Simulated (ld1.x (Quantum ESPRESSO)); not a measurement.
# Pseudopotential generation for Pb: TM, LDA (PZ), part 2 of 2

Task: generate the file, and judge it by its errors in other configurations, its logarithmic derivatives, its ghosts and its cutoff.

ld1.x (Quantum ESPRESSO) 7.5; LDA (PZ), scalar-relativistic. Earlier steps stand in the parts before.

## (3) Testing the new file in other configurations

Contents of Pb.test.in:

```
 &input
   title='Pb', zed=82., rel=1, dft='PZ', iswitch=2,
   config='[Xe] 4f14 5d10 6s1 6p3'
 /
 &test
   file_pseudo='Pb.UPF', nconf=10,
   configts(1)='5s2 5p6 5d10 6s1 6p3',
   configts(2)='5s2 5p6 5d10 6s2 6p2',
   configts(3)='5s2 5p6 5d10 6s2 6p1',
   configts(4)='5s2 5p6 5d10 6s2 6p0',
   configts(5)='5s2 5p6 5d10 6s2 6p2.3',
   configts(6)='5s2 5p6 5d10 6s1 6p0',
   configts(7)='5s2 5p6 5d9 6s2 6p3',
   configts(8)='5s2 5p6 5d10 6s2 6p1.5',
   configts(9)='5s2 5p6 5d10 6s1 6p3', lsdts(9)=1,
   configts(10)='5s2 5p6 5d10 6s2 6p2', lsdts(10)=1
 /
```

Started as:

```console
$ ld1.x < Pb.test.in > Pb.test.out
```

Pb.test.out, the pseudopotential blocks:

```text
     ---------------------- Testing the pseudopotential ----------------------

     Pb
     scalar relativistic calculation

     atomic number is 82.00   valence charge is 22.00
     dft =PZ   lsd =0 sic =0 latt =0  beta=0.20 tr2=1.0E-14
     mesh =1281 r(mesh) =  98.81810 xmin = -7.00 dx = 0.01250

     n l     nl             e AE (Ry)        e PS (Ry)    De AE-PS (Ry)
     1 0     5S   1( 2.00)      -10.74789      -10.74788       -0.00001
     2 1     5P   1( 6.00)       -6.44995       -6.45000        0.00005
     3 2     5D   1(10.00)       -1.68845       -1.68846        0.00001
     2 0     6S   1( 1.00)       -0.98777       -0.91414       -0.07362  !
     3 1     6P   1( 3.00)       -0.32444       -0.31265       -0.01179  !

     eps = 9.1E-15  iter = 17

     Etot =  -41740.751868 Ry,  -20870.375934 Ha, -567911.860637 eV
     Etotps =  -393.896507 Ry,    -196.948253 Ha,   -5359.234996 eV

     Ekin =     117.002380 Ry,      58.501190 Ha,    1591.898474 eV
     Encl =    -786.938370 Ry,    -393.469185 Ha,  -10706.841962 eV
     Ehrt =     315.767320 Ry,     157.883660 Ha,    4296.233258 eV
     Ecxc =     -42.680396 Ry,     -21.340198 Ha,    -580.696374 eV
     (Ecc =      -6.642566 Ry,      -3.321283 Ha,     -90.376715 eV)
     Epseu=       2.952559 Ry,       1.476279 Ha,      40.171608 eV

     ---------------------- End of pseudopotential test ----------------------

     ---------------------- Testing the pseudopotential ----------------------

     Pb
     [...]
     n l     nl             e AE (Ry)        e PS (Ry)    De AE-PS (Ry)
     1 0     5S   1( 2.00)      -10.61488      -10.62815        0.01326  !
     2 1     5P   1( 6.00)       -6.31772       -6.33130        0.01358  !
     3 2     5D   1(10.00)       -1.56456       -1.57601        0.01144  !
     2 0     6S   1( 2.00)       -0.90579       -0.84131       -0.06447  !
     3 1     6P   1( 2.00)       -0.27270       -0.26760       -0.00509  !

     eps = 4.1E-15  iter = 16

     Etot =  -41741.400205 Ry,  -20870.700103 Ha, -567920.681719 eV
     Etotps =  -394.484367 Ry,    -197.242183 Ha,   -5367.233236 eV
     dEtot_ae =      -0.648338 Ry
     dEtot_ps =      -0.587860 Ry,   Delta E=      -0.060478 Ry

     [...]
     ---------------------- End of pseudopotential test ----------------------

     ---------------------- Testing the pseudopotential ----------------------

     Pb
     [...]
     n l     nl             e AE (Ry)        e PS (Ry)    De AE-PS (Ry)
     1 0     5S   1( 2.00)      -11.18628      -11.19948        0.01320  !
     2 1     5P   1( 6.00)       -6.88919       -6.90248        0.01329  !
     3 2     5D   1(10.00)       -2.13330       -2.14455        0.01125  !
     2 0     6S   1( 2.00)       -1.43999       -1.37653       -0.06346  !
     3 1     6P   1( 1.00)       -0.74626       -0.75185        0.00559  !

     eps = 7.6E-16  iter = 12

     Etot =  -41740.898017 Ry,  -20870.449008 Ha, -567913.849094 eV
     Etotps =  -393.981919 Ry,    -196.990959 Ha,   -5360.397083 eV
     dEtot_ae =      -0.146149 Ry
     dEtot_ps =      -0.085412 Ry,   Delta E=      -0.060737 Ry

     [...]
     ---------------------- End of pseudopotential test ----------------------

     ---------------------- Testing the pseudopotential ----------------------

     Pb
     [...]
     n l     nl             e AE (Ry)        e PS (Ry)    De AE-PS (Ry)
     1 0     5S   1( 2.00)      -11.85755      -11.86640        0.00885  !
     2 1     5P   1( 6.00)       -7.56011       -7.56871        0.00860  !
     3 2     5D   1(10.00)       -2.79799       -2.80528        0.00729  !
     2 0     6S   1( 2.00)       -2.04893       -1.98682       -0.06211  !
     3 1     6P   1( 0.00)       -1.28584       -1.30801        0.02217  !

     eps = 6.2E-15  iter = 14

     Etot =  -41739.886521 Ry,  -20869.943261 Ha, -567900.086994 eV
     Etotps =  -392.956973 Ry,    -196.478487 Ha,   -5346.451991 eV
     dEtot_ae =       0.865347 Ry
     dEtot_ps =       0.939534 Ry,   Delta E=      -0.074187 Ry

     [...]
     ---------------------- End of pseudopotential test ----------------------

     ---------------------- Testing the pseudopotential ----------------------

     Pb
     [...]
     n l     nl             e AE (Ry)        e PS (Ry)    De AE-PS (Ry)
     1 0     5S   1( 2.00)      -10.47039      -10.48276        0.01237  !
     2 1     5P   1( 6.00)       -6.17316       -6.18590        0.01274  !
     3 2     5D   1(10.00)       -1.42027       -1.43091        0.01064  !
     2 0     6S   1( 2.00)       -0.76745       -0.70227       -0.06519  !
     3 1     6P   1( 2.30)       -0.15011       -0.14227       -0.00783  !

     eps = 5.3E-15  iter = 17

     Etot =  -41741.463313 Ry,  -20870.731656 Ha, -567921.540341 eV
     Etotps =  -394.545559 Ry,    -197.272780 Ha,   -5368.065801 eV
     dEtot_ae =      -0.711445 Ry
     dEtot_ps =      -0.649052 Ry,   Delta E=      -0.062393 Ry

     [...]
     ---------------------- End of pseudopotential test ----------------------

     ---------------------- Testing the pseudopotential ----------------------

     Pb
     [...]
     n l     nl             e AE (Ry)        e PS (Ry)    De AE-PS (Ry)
     1 0     5S   1( 2.00)      -12.73366      -12.72126       -0.01240  !
     2 1     5P   1( 6.00)       -8.43376       -8.42054       -0.01321  !
     3 2     5D   1(10.00)       -3.65181       -3.64132       -0.01050  !
     2 0     6S   1( 1.00)       -2.79170       -2.72155       -0.07015  !
     3 1     6P   1( 0.00)       -1.94238       -1.97063        0.02825  !

     eps = 8.8E-15  iter = 11

     Etot =  -41737.470051 Ry,  -20868.735026 Ha, -567867.209247 eV
     Etotps =  -390.606058 Ry,    -195.303029 Ha,   -5314.466151 eV
     dEtot_ae =       3.281817 Ry
     dEtot_ps =       3.290449 Ry,   Delta E=      -0.008633 Ry

     [...]
     ---------------------- End of pseudopotential test ----------------------

     ---------------------- Testing the pseudopotential ----------------------

     Pb
     [...]
     n l     nl             e AE (Ry)        e PS (Ry)    De AE-PS (Ry)
     1 0     5S   1( 2.00)      -11.02167      -11.04776        0.02610  !
     2 1     5P   1( 6.00)       -6.70312       -6.72882        0.02570  !
     3 2     5D   1( 9.00)       -1.88407       -1.90573        0.02166  !
     2 0     6S   1( 2.00)       -1.05265       -0.97687       -0.07578  !
     3 1     6P   1( 3.00)       -0.34809       -0.33649       -0.01160  !

     eps = 9.8E-15  iter = 19

     Etot =  -41739.986530 Ry,  -20869.993265 Ha, -567901.447691 eV
     Etotps =  -393.045587 Ry,    -196.522794 Ha,   -5347.657642 eV
     dEtot_ae =       0.765337 Ry
     dEtot_ps =       0.850920 Ry,   Delta E=      -0.085582 Ry

     [...]
     ---------------------- End of pseudopotential test ----------------------

     ---------------------- Testing the pseudopotential ----------------------

     Pb
     [...]
     n l     nl             e AE (Ry)        e PS (Ry)    De AE-PS (Ry)
     1 0     5S   1( 2.00)      -10.88566      -10.89952        0.01386  !
     2 1     5P   1( 6.00)       -6.58857       -6.60265        0.01408  !
     3 2     5D   1(10.00)       -1.83444       -1.84636        0.01192  !
     2 0     6S   1( 2.00)       -1.16111       -1.09736       -0.06374  !
     3 1     6P   1( 1.50)       -0.49890       -0.49884       -0.00006

     eps = 8.7E-15  iter = 14

     Etot =  -41741.208388 Ry,  -20870.604194 Ha, -567918.071912 eV
     Etotps =  -394.293785 Ry,    -197.146892 Ha,   -5364.640234 eV
     dEtot_ae =      -0.456520 Ry
     dEtot_ps =      -0.397278 Ry,   Delta E=      -0.059243 Ry

     [...]
     ---------------------- End of pseudopotential test ----------------------

     ---------------------- Testing the pseudopotential ----------------------

     Pb
     [...]
     n l     nl             e AE (Ry)        e PS (Ry)    De AE-PS (Ry)
     1 0     5S   1( 1.00)      -10.72560      -10.73327        0.00767  !
     2 1     5P   1( 3.00)       -6.42987       -6.43653        0.00666  !
     3 2     5D   1( 5.00)       -1.68284       -1.68560        0.00276
     2 0     6S   1( 1.00)       -1.02688       -0.94595       -0.08094  !
     3 1     6P   1( 3.00)       -0.36568       -0.34356       -0.02212  !
     1 0     5S   2( 1.00)      -10.71492      -10.72049        0.00557  !
     2 1     5P   2( 3.00)       -6.41552       -6.42187        0.00634  !
     3 2     5D   2( 5.00)       -1.63904       -1.64988        0.01084  !
     2 0     6S   2( 0.00)       -0.87917       -0.84082       -0.03835  !
     3 1     6P   2( 0.00)       -0.21078       -0.24840        0.03762  !

     eps = 5.0E-16  iter = 19

     Etot =  -41740.888683 Ry,  -20870.444342 Ha, -567913.722107 eV
     Etotps =  -393.993111 Ry,    -196.996555 Ha,   -5360.549358 eV
     dEtot_ae =      -0.136815 Ry
     dEtot_ps =      -0.096604 Ry,   Delta E=      -0.040212 Ry

     [...]
     ---------------------- End of pseudopotential test ----------------------

     ---------------------- Testing the pseudopotential ----------------------

     Pb
     [...]
     n l     nl             e AE (Ry)        e PS (Ry)    De AE-PS (Ry)
     1 0     5S   1( 1.00)      -10.60817      -10.62454        0.01638  !
     2 1     5P   1( 3.00)       -6.31140       -6.32793        0.01653  !
     3 2     5D   1( 5.00)       -1.56317       -1.57612        0.01295  !
     2 0     6S   1( 1.00)       -0.92567       -0.85739       -0.06828  !
     3 1     6P   1( 2.00)       -0.29718       -0.28542       -0.01176  !
     1 0     5S   2( 1.00)      -10.60473      -10.62023        0.01549  !
     2 1     5P   2( 3.00)       -6.30733       -6.32323        0.01590  !
     3 2     5D   2( 5.00)       -1.54940       -1.56453        0.01513  !
     2 0     6S   2( 1.00)       -0.86730       -0.81390       -0.05339  !
     3 1     6P   2( 0.00)       -0.22769       -0.23985        0.01216  !

     eps = 9.0E-15  iter = 20

     Etot =  -41741.433433 Ry,  -20870.716717 Ha, -567921.133808 eV
     Etotps =  -394.507035 Ry,    -197.253517 Ha,   -5367.541648 eV
     dEtot_ae =      -0.681565 Ry
     dEtot_ps =      -0.610528 Ry,   Delta E=      -0.071038 Ry

     [...]
     ---------------------- End of pseudopotential test ----------------------
```

The tests as a table, with energies relative to 5s2 5p6 5d10 6s1 6p3. Spin-polarised rows fill open shells by Hund's rule and count from the unpolarised reference.

| valence configuration | charge | ΔE all-electron (eV) | error AE − PS (meV) |
| --- | --- | --- | --- |
| 5s2 5p6 5d10 6s2 6p2 | 0 | -8.821 | -823 |
| 5s2 5p6 5d10 6s2 6p1 | +1 | -1.988 | -826 |
| 5s2 5p6 5d10 6s2 6p0 | +2 | 11.774 | -1009 |
| 5s2 5p6 5d10 6s2 6p2.3 | -0.3 | -9.680 | -849 |
| 5s2 5p6 5d10 6s1 6p0 | +3 | 44.651 | -117 |
| 5s2 5p6 5d9 6s2 6p3 | 0 | 10.413 | -1164 |
| 5s2 5p6 5d10 6s2 6p1.5 | +0.5 | -6.211 | -806 |
| 5s2 5p6 5d10 6s1 6p3 (spin-polarised) | 0 | -1.861 | -547 |
| 5s2 5p6 5d10 6s2 6p2 (spin-polarised) | 0 | -9.273 | -967 |

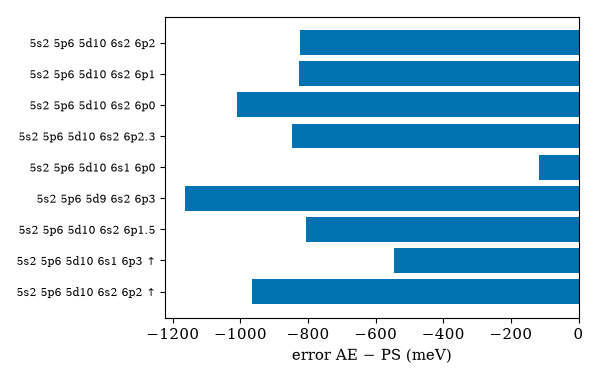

Error of the potential in each test configuration; ↑ marks spin-polarised tests.

## (4) Scattering by logarithmic derivatives

Taken from the files of the generation run. The phase is arctan(r·u′/u) with u = r·R, unwrapped, with energies in Ry. A pole is an energy at which the radial function vanishes at the test radius. The pseudo phase is shifted by a multiple of π to meet the all-electron one at the reference energy. Levels narrower than the energy grid can be missing from the poles. The last column is the largest difference on the grid between −1 and +1 Ry.

```tsv
channel	radius (bohr)	reference (Ry)	poles AE	poles PS	window around the reference with phases within 0.05 rad (Ry)	largest difference near zero (rad)
s	1.80	-10.75	-10.61	-10.61	below -2.2	0.319
p	1.80	-6.45	-6.04	-6.04	below 0.5	0.075
d	1.80	-1.69	-0.34	-0.34	below 4.7	0.003
```

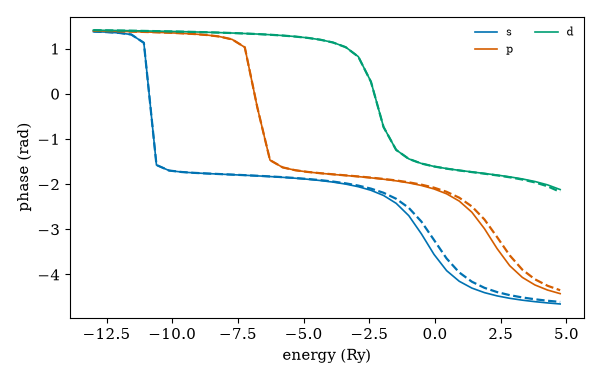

All-electron (solid) and pseudo (dashed) phases against energy.

## (5) Cutoff and ghost test in a Bessel basis

A separate test, outside the generator: the pseudo-atom's Hamiltonian at the reference potential is diagonalised in spherical Bessel functions j_l(qr) that vanish at 20 bohr, with q² up to the cutoff.

All-electron valence levels (Ry): 5s -10.7479, 6s -0.9878, 5p -6.4500, 6p -0.3244, 5d -1.6885. The lowest levels of each channel (Ry) by cutoff; the last column sums, over occupied levels, occupation times the distance from the level at 400 Ry. A positive value at high cutoff is not a bound level.

| cutoff (Ry) | s #1 | s #2 | p #1 | p #2 | d #1 | f #1 | Σ f·Δε (mRy) |
| --- | --- | --- | --- | --- | --- | --- | --- |
| 8 | -9.9488 | -0.7204 | -3.8678 | -0.1286 | -0.2913 | 0.1066 | 31809.1 |
| 15 | -10.3435 | -0.8054 | -5.8462 | -0.2510 | -0.8791 | 0.1066 | 12818.6 |
| 21 | -10.3941 | -0.8169 | -6.2375 | -0.2791 | -1.3211 | 0.1066 | 5852.9 |
| 35 | -10.6448 | -0.8818 | -6.3114 | -0.2862 | -1.6406 | 0.1066 | 1627.5 |
| 50 | -10.7310 | -0.9087 | -6.3911 | -0.3013 | -1.6869 | 0.1066 | 441.2 |
| 60 | -10.7325 | -0.9093 | -6.4255 | -0.3078 | -1.6882 | 0.1066 | 199.3 |
| 90 | -10.7439 | -0.9127 | -6.4463 | -0.3119 | -1.6884 | 0.1066 | 34.5 |
| 120 | -10.7474 | -0.9140 | -6.4484 | -0.3123 | -1.6884 | 0.1066 | 11.8 |
| 140 | -10.7475 | -0.9140 | -6.4495 | -0.3126 | -1.6884 | 0.1066 | 3.8 |
| 160 | -10.7477 | -0.9141 | -6.4499 | -0.3126 | -1.6884 | 0.1066 | 1.0 |
| 180 | -10.7478 | -0.9141 | -6.4499 | -0.3126 | -1.6884 | 0.1066 | 0.7 |
| 230 | -10.7479 | -0.9141 | -6.4500 | -0.3126 | -1.6884 | 0.1066 | 0.1 |
| 400 | -10.7479 | -0.9141 | -6.4500 | -0.3126 | -1.6884 | 0.1066 | 0.0 |

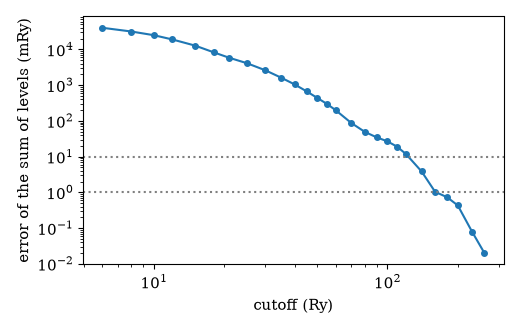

Occupation-weighted error of the valence levels against the cutoff; the dotted lines mark 10 and 1 mRy.

The sum stays within 10 mRy from 140 Ry and within 1 mRy from 180 Ry. The sum leaves out empty levels, which can need more. Ghost test: no level below the all-electron spectrum of its channel (s, p, d, f tested).

## (6) What came out

The summary covers parts 1 to 2.

| quantity | value |
| --- | --- |
| cutoffs for 10 and 1 mRy, occupied levels | 140 Ry and 180 Ry |
| bound ghosts | none found |
| largest miss of a reference level | 1002 meV (6s) |
| largest test error (AE − PS), unpolarised tests | -1164 meV, for 5s2 5p6 5d9 6s2 6p3 |
| largest phase difference near zero energy, channels read | 0.319 rad |

What this shows: Already in the reference configuration the 6s level is off by 1002 meV; it has no partial wave or projector of its own. By total energies transferability is poor: the largest error is 1164 meV on 10.4 eV, for 5s2 5p6 5d9 6s2 6p3. It counts as very hard, with 140 Ry needed at the looser tolerance. The slowest occupied level is 5p: taken alone it needs 140 Ry to come within 1 mRy, against 110 Ry for 5s. It is free of bound ghosts as far as tested. Of the channels read, s scatters worst near zero energy, by up to 0.32 rad. Note that the frozen 4f shell (-135 eV) lies hardly deeper, if at all, than the valence 5s shell (-146 eV). All of this concerns the isolated atom, not yet a solid.

The calculation behind this took 2.9 s (wall time) on one thread (processor not recorded).
